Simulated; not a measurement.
## Single-point calculation, with input and output: LaMg

The run: single-point calculation of LaMg (2 atoms in the cell). Method and program: DFT PBEsol, scalar-relativistic, plane waves, PAW, no spin polarisation.

The structure was built on a prototype by a generator; it need not be a known phase. Figures and captions count atoms from 1; the log counts them from 0 in places.

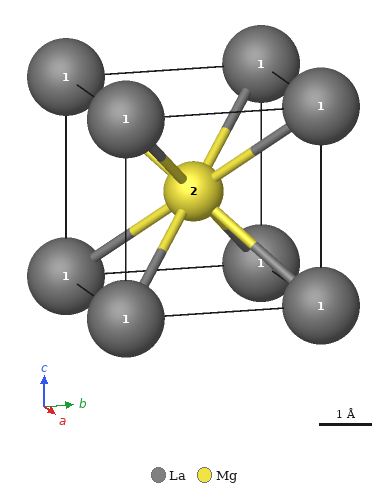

The input geometry (ball-and-stick view of the cell of the calculation, seen slightly off an axis; atoms are numbered from 1 in the order of the input). An atom can appear more than once, as a periodic image. Near neighbours in the periodic cell (some may lie outside the picture): La has 8 Mg at 3.45 Å; Mg has 8 La at 3.45 Å.

## Input
```yaml
crystal:
  lattice:
    - [3.97817164, 0.0, 0.0]
    - [0.0, 3.97817164, 0.0]
    - [0.0, 0.0, 3.97817164]
  atoms:
    - { symbol: La, position: [0.0, 0.0, 0.0] }
    - { symbol: Mg, position: [0.5, 0.5, 0.5] }
basis:
  ecutwfc: 420
kpoints:
  mp_grid: { grid: [4, 4, 4] }
hamiltonian:
  xc: pbesol
scf:
  occupations: { method: gaussian, width: 0.1 }
output:
  forces: true
  stress: true
  eigenvalues: true
```

Machine: 8 threads of Intel Xeon @ 2.50GHz (Skylake/Cascade Lake), 32 GiB of memory available, shared host.

Command:
```bash
dft run input.yaml --threads 8 --pin off --max-ram 14336MiB --backend cpu --events-out ev --progress --plain --runs-dir out
```

## Output
```
Engine: dft, x86_64-unknown-linux-gnu
Pseudopotentials: kind: paw
Pseudopotential: La, paw, valence charge 11, recommended cutoff 420 eV (normal), La.paw
Pseudopotential: Mg, paw, valence charge 10, recommended cutoff 420 eV (normal), Mg.paw
Functional definition: PBEsol
  exchange = pbesol_x
  correlation = pbesol_c
Crystal: 2 atoms, lattice volume = 62.958 Å³
Basis set: ecut = 420 eV, 1237 PW (Γ), exchange–correlation on 54×54×54 points (8 copies of the dense FFT grid, shifted against one another)
Bands: 15, of which v1, the nominal top of the filled ones, is band 11 counted from 1 (10 counted from 0)
Symmetry: 48 space group operations
Space group: Pm-3m (ITA 221), of the structure as read, at distance tolerance 4.0e-5 Å
k-points: 10 of 64
Non-local potential: La, projectors of the file, l = 0: 3, l = 1: 2, l = 2: 2, l = 3: 3
Non-local potential: Mg, projectors of the file, l = 0: 3, l = 1: 2, l = 2: 1
PAW form: soft (Blöchl's): semilocal exchange-correlation on the pseudo side does not see the compensation charge
PAW frozen core: La, regenerated for the run's functional, and the local potential with it (the file was generated under x = pbe(κ = 0.804, μ = 0.2195149727645171), c = pbe(β = 0.06672455060314922))
PAW frozen core: Mg, regenerated for the run's functional, and the local potential with it (the file was generated under x = pbe(κ = 0.804, μ = 0.2195149727645171), c = pbe(β = 0.06672455060314922))
PAW one-centre angular grid: La, 590 points (default); XC on 64 Gauss nodes
PAW one-centre angular grid: Mg, 110 points (default); XC on 64 Gauss nodes
Initial density: superposition of atomic densities (neutral atoms: chi_scale 0, normalization atom), corrected by the library's trained network
Initial wavefunctions: pseudopotential atomic-orbital guess
Functional: x = pbesol(κ = 0.804, μ = 0.12345679012345678), c = pbesol(β = 0.046)
SCF iter   1: F=—  HF=-8073.522704 eV  |F-HF|=—  |Δ(HF+E_count)|=         —  Δρ=2.41e-3  dr2=2.52e-3  ethr=1.77e-3  ⟨swp⟩=3.7  Hψ=654  notcnv=0
preconditioner: auto → Resta (q_TF=auto, 2.272 Å⁻¹)  ε∞=15.6  [insulator: Δε(μ)=0.312 eV  Ē_g=2.739 eV  σ=0.100 eV  W_gap=0.86  n_scr=18 (ndim 8)  ℏωp=10.5 eV  f_vac=0.000  D(μ)=1.58/eV (n_scr^D=6)  ε∞_Penn≈15.6]
SCF iter   2: F=—  HF=-8073.522276 eV  |F-HF|=—  |Δ(HF+E_count)|=   4.28e-4  Δρ=1.32e-3  dr2=8.41e-4  ethr=1.20e-5  ⟨swp⟩=2.3  Hψ=341  notcnv=0
SCF iter   3: F=—  HF=-8073.522385 eV  |F-HF|=—  |Δ(HF+E_count)|=   1.09e-4  Δρ=3.54e-4  dr2=6.93e-5  ethr=4.00e-6  ⟨swp⟩=2.4  Hψ=234  notcnv=0  defer=1
SCF iter   4: F=—  HF=-8073.522381 eV  |F-HF|=—  |Δ(HF+E_count)|=   4.19e-6  Δρ=4.67e-5  dr2=9.27e-7  ethr=3.30e-7  ⟨swp⟩=1.9  Hψ=177  notcnv=0  defer=1
iter 5 did not close the SCF: its close was put off for the readings that it lacked (scf_convergence_deferred on its scf_iter line)
SCF iter   5: F=-8073.522382 eV  HF=-8073.522382 eV  |F-HF|=3.64e-8  |Δ(HF+E_count)|=   4.78e-7  Δρ=1.31e-5  dr2=8.50e-8  ethr=4.42e-9  ⟨swp⟩=2.4  Hψ=234  notcnv=0  defer=1
SCF iter   6: F=-8073.522382 eV  HF=-8073.522382 eV  |F-HF|=1.91e-9  |Δ(HF+E_count)|=   4.27e-8  Δρ=2.22e-6  dr2=5.60e-9  ethr=4.05e-10  ⟨swp⟩=4.7  Hψ=619  notcnv=0
SCF 1 converged in 6 iterations: F = -8073.522382 eV  dr2 = 5.60e-9
  greatest PAW one-centre occupation: 1.000 electrons in one spin orbital (limit 2), on the Mg atom at site 1 (counted from 0), in its partial waves of l = 0
SCF converged after 6 iterations
Free energy (F): -8073.522382 eV
Harris-Foulkes:  -8073.522382 eV  (|F-HF|=1.91e-9)
Internal energy: -8073.514475 eV  (E = F + TS)
E sigma→0 (E₀):  -8073.518428 eV
Entropy (-TS):   -0.007906 eV (-3.953 meV/atom)
Fermi energy:    8.172907 eV
--- Per-component energies (eV) ---
  E_band       = -402.624968
  E_kinetic    = 265.954584
  E_local      = -2018.963060  (includes V_loc(G=0)·N_el)
  E_nonlocal   = 192.577731
  E_hartree    = 715.741175
  E_xc         = -165.569980
  E_vxc        = -182.497647  (∫ρ·V_xc dr)
  E_paw        = -5609.339930  (= ΣΔE_a)
  E_vpaw       = -91.178557  (= ΣTr[D̂ρ^β])
  E_aug_tail   = -0.000001  (compensation charges beyond the density's cutoff)
  E_ewald      = -1454.143367
  E_core_change = 0.228372  (= ΣΔE_core)
  E_smearing   = -0.007906  (= −TS)
  E_closure    = -0.000000  (closes the sum)
  Σ components = -8073.522382   (vs F -8073.522382, Δ=0.00e0)
--- Forces (eV/Å), atoms counted from 1 ---
  atom   1  La     0.00000000     0.00000000     0.00000000
  atom   2  Mg     0.00000000     0.00000000     0.00000000
  max |Σ_I F_I| component: 4.42e-29 eV/Å
--- Stress (GPa, compression-positive) ---
       -2.417140      -0.000000       0.000000
        0.000000      -2.417140       0.000000
        0.000000       0.000000      -2.417140
  P = ⅓ Tr σ = -2.4171 GPa (-24.171 kbar)
--- Band table (eV; the first three rows and the last of 10) ---
  k-point 0: bands = ["-66.9388", "-33.8823", "-33.8823", "-33.8823", "-24.6545", "-8.1083", "-8.1083", "-8.1083", "3.4762", "7.7081", "7.7081", "9.7973", "9.7973", "9.7973", "9.8684"]
  k-point 1: bands = ["-66.9388", "-33.8828", "-33.8822", "-33.8822", "-24.6379", "-8.3583", "-8.0857", "-8.0857", "4.2629", "7.7749", "8.0199", "9.6089", "9.7450", "9.7450", "9.7611"]
  k-point 2: bands = ["-66.9388", "-33.8834", "-33.8822", "-33.8822", "-24.6211", "-8.5922", "-8.0629", "-8.0629", "5.9665", "6.2145", "8.4657", "9.5241", "9.5241", "9.5441", "9.7818"]
  k-point 9: bands = ["-66.9387", "-33.8832", "-33.8832", "-33.8832", "-24.5581", "-8.4495", "-8.4495", "-8.4495", "6.7519", "6.7519", "6.7519", "8.4981", "9.8696", "9.8696", "9.8696"]
```

## Results in brief

```tsv
quantity	value
outcome	converged
space group (tolerance 0.01 Å)	Pm-3m (221)
electrons treated	21
free energy	−8073.5224 eV
Fermi energy	8.173 eV
gap on the k-point mesh	none (metallic)
pressure	−2.42 GPa
largest force (length of the vector)	under 0.001 eV/Å
wall time	0.52 s (CPU time 1.5 s)
peak memory	0.41 GiB
```
